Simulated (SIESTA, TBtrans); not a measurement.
# 13 atomic layers of Ge(001), Ge-terminated, between Pt(100) leads (relaxed at zero bias, lead layers held): electron transport, part 3 of 3

A study of how the conductance of 13 atomic layers of Ge(001), Ge-terminated, between Pt(100) leads (relaxed at zero bias, lead layers held) changes with the level of theory. The current runs along the third cell vector; the first and last atoms are layers of the leads.

SIESTA 5.4.2 and TBtrans 5.4.2; PBE, numerical atomic orbitals (DZP), PseudoDojo norm-conserving files converted to PSML; other levels are named step by step (the session's first sound run).

So far, conductance (G₀): step 5 (transmission at zero bias, case PBE, DZP, periodic) 0.120. Also open channels of the lead: step 5 4.12.

## 7. Transmission at zero bias, case basis SZP

This step: PBE, numerical atomic orbitals (SZP), PseudoDojo norm-conserving files converted to PSML; Hamiltonian of the periodic cell between leads' self-energies (TBtrans 5.4.2).

The input, TBT.fdf:

```
TS.Voltage 0 eV
TBT.HS DEV.TSHS
%block TBT.k
  14 0 0 0.0
  0 14 0 0.0
  0 0 1 0.0
%endblock TBT.k
%block TBT.Contour.line
  from -1.02 eV to 1.02 eV
  delta 0.04 eV
  method mid-rule
%endblock TBT.Contour.line
TBT.T.Bulk true
TBT.DOS.Gf true
TBT.T.Eig 0
TBT.Elecs.Eta 0.0001 eV
%include DEV.fdf
```

Started as:

```sh
$ OMP_NUM_THREADS=1 mpirun -n 4 tbtrans TBT.fdf > szp.tbt0.out
```

Output:

```text
[set-up: chosen lines alone; mixer, timer, moment and ruler lines and repeats of a warning are left out throughout]
                           *  WELCOME TO TBtrans  *
reinit: Reading from file TBT.fdf
reinit: System Label: DEV
tbt: Number of transport k-points = 100
tbt: Electronic temperature (reference)             =  300.0000 K
tbt: No applied bias
tbt:           >> Electrodes <<
tbt: >> Left
tbt:   Chemical shift                               =    0.000000 eV
tbt:   Electronic temperature                       =  300.000000 K
[...]
tbt:   Electronic temperature                       =  300.000000 K
tbt:   Electrode self-energy imaginary Eta          =  0.1000E-03 eV
ts:              >> TBtrans contour <<
 Left principal cell is perfect!
 Right principal cell is perfect!
Region (23): [A]-device
  [ 9 -- 31 ]
  [ 1 -- 8 ]
  [ 9 -- 14 ]
  [ 32 -- 39 ]
  [ 25 -- 31 ]
Region (5): [TRI] device region
tbt: [memory] sum of electrode and sparse: 10.386 MB
tbt: Estimated file size of DEV.TBT.nc: 10.184 MB
[...]
Currents (ensure entire Fermi function window):
Left -> Right, V [V] / I [A]:  0.00000     V /  0.00000     A
Left -> Right, V [V] / P [W]:  0.00000     V /  0.00000     W
```

Run time: 3.1 min. Hardware: 4 MPI ranks of Arm Neoverse V1, shared host; peak memory 0.21 GiB.

Numbers from this step:

- transmission at the Fermi level: 0.1076
- open channels of the lead: 4.175
- conductance: 0.1111 G₀
- conductance per area: 5.46e13 S/m²

One spin. Table of transmission by energy, zero at the Fermi level:

| energy (eV) | transmission |
| --- | --- |
| -1.000 | 0.292 |
| -0.840 | 0.208 |
| -0.680 | 0.159 |
| -0.520 | 0.148 |
| -0.400 | 0.0972 |
| -0.280 | 0.155 |
| -0.240 | 0.126 |
| -0.120 | 0.125 |
| -0.080 | 0.122 |
| 0.000 | 0.108 |
| 0.080 | 0.105 |
| 0.240 | 0.0792 |
| 0.400 | 0.0516 |
| 0.520 | 0.0758 |
| 0.680 | 0.113 |
| 0.840 | 0.165 |
| 1.000 | 0.208 |

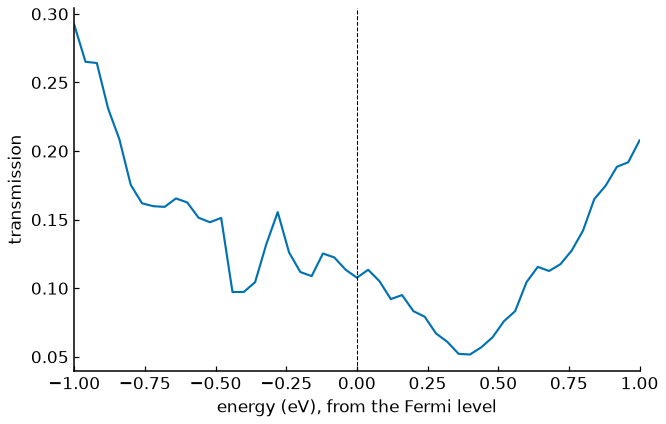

Transmission against energy.

The conductance is 0.111 G0, 7.5 % under that of the case PBE, DZP, periodic. Per area that is a resistance of 0.0183 Ω µm².

## 8. The ladder of levels

This step: transmission of one junction over levels of basis, functional and code, with cost (SIESTA post-processed).

The levels are set side by side. They share one geometry, unless a row names other leads, so they differ by the settings that each row names.

Times from shared hosts. Ladder, by row:

| level | program | T at E_F, sum over listed spins | conductance (G0) | r.m.s. of T(E) from the first row | core-minutes, all zero-bias steps |
| --- | --- | --- | --- | --- | --- |
| PBE, DZP, periodic | TBtrans | 0.119 | 0.1201 | 0 | 134.1 |
| basis SZP | TBtrans | 0.1076 | 0.1111 | 0.01048 | 49.93 |

1e-10 stands for smaller values and for energies where a level's lead has no channel. Transmission against energy, zero at the Fermi level:

| energy (eV) | PBE, DZP, periodic | basis SZP |
| --- | --- | --- |
| -1.000 | 0.289 | 0.292 |
| -0.800 | 0.186 | 0.175 |
| -0.640 | 0.179 | 0.165 |
| -0.600 | 0.172 | 0.162 |
| -0.400 | 0.102 | 0.0972 |
| -0.280 | 0.162 | 0.155 |
| -0.200 | 0.125 | 0.112 |
| 0.000 | 0.119 | 0.108 |
| 0.200 | 0.0899 | 0.0832 |
| 0.400 | 0.0569 | 0.0516 |
| 0.600 | 0.116 | 0.104 |
| 0.800 | 0.156 | 0.142 |
| 1.000 | 0.226 | 0.208 |

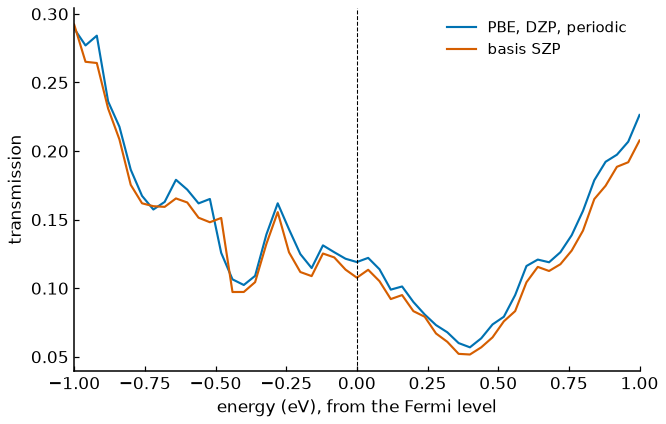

Transmission, plotted against energy.

## 9. Summary of results

```json
{
 "conductance, PBE, DZP, periodic": "0.120 G₀",
 "conductance, basis SZP": "0.111 G₀",
 "largest force component left on a free atom in the relaxation shown, at its settings": "0.0922 eV/Å"
}
```

The conductance is 0.120 G0 by PBE, DZP, periodic and spans 0.111 (basis SZP) to 0.120 G0 (PBE, DZP, periodic) over the 2 levels of the ladder counted here; side tests aren't counted. So the choice hardly matters here. In the case PBE, DZP, periodic the junction passes 2.9 % of what the lead's channels allow. Among rungs that give a conductance the cost spans 50 to 134 core-minutes on shared hosts, where costs within about 30 % count as alike and the number of cycles enters too; among the ladder's rungs the cheapest within 10 % of the conductance by PBE, DZP, periodic is basis SZP, a match at the Fermi level that need not hold over the whole curve. In the case basis SZP T(E) doesn't run one way near the Fermi level; it lies from 0.11 to 0.12 within 0.08 eV. The transverse mesh and the energy step were not refined, so the conductance is not shown to be converged. The barrier is strained to the lead's lattice, with one termination and registry; semilocal functionals give it too small a gap. Spin-orbit coupling is left out. Of the session's 8 records, 1 is not shown: repeated electrode runs and relaxations, cycles of the same form as earlier ones, some side tests of settings, or summaries that rest on unsound runs.

[Logs are printed without paths, hosts, clocks, repeated set-up lines and the standing remarks that a program may print on its own settings, such as how far it seeks lower states.]

[Hosts, paths, dates, database ids (printed as entryN), source tags and the programs' standing remarks are cut or masked in the printed files.]

[The hand estimate by Mott's formula is printed only where it lies within 25 % of the full integral.]
